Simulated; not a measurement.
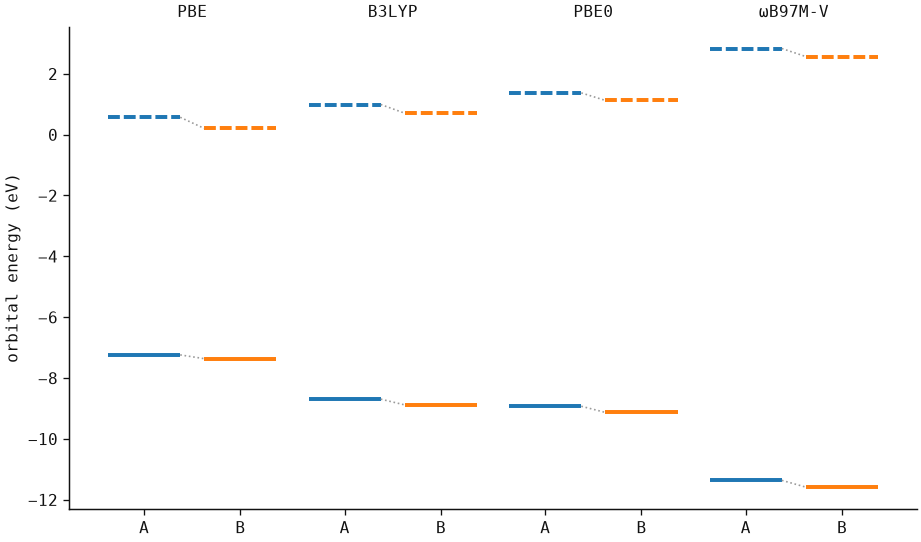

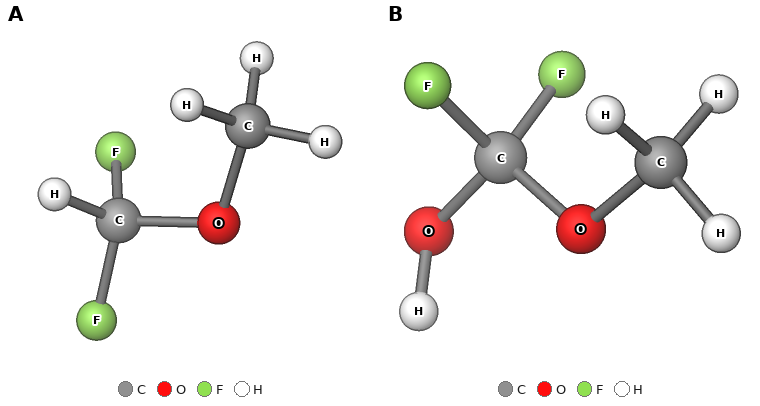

One change: A, C₂H₄F₂O (SMILES COC(F)F), becomes B, C₂H₄F₂O₂ (SMILES COC(O)(F)F). H on C is replaced by OH. HOMO (solid) and LUMO (dashed) computed in def2-TZVPP at PBE0-D4/def2-TZVP geometries, both minima by their frequencies, gas phase. Empty levels above zero depend strongly on the basis.

**What does the change do to HOMO and LUMO?**

PBE: the HOMO falls by 0.12 eV, the LUMO falls by 0.37 eV, and the separation goes from 7.81 to 7.57 eV. B3LYP: the HOMO falls by 0.19 eV, the LUMO falls by 0.29 eV, and the separation goes from 9.68 to 9.59 eV. PBE0: the HOMO falls by 0.20 eV, the LUMO falls by 0.25 eV, and the separation goes from 10.30 to 10.26 eV. ωB97M-V: the HOMO falls by 0.22 eV, the LUMO falls by 0.27 eV, and the separation goes from 14.20 to 14.15 eV.

**Do the functionals agree on the effect?**

They agree on the direction for both levels; the HOMO shift lies between −0.22 and −0.12 eV and the LUMO shift between −0.37 and −0.25 eV, while the separations themselves differ by up to 6.6 eV between functionals.

Caveats: one conformer of each flexible molecule.
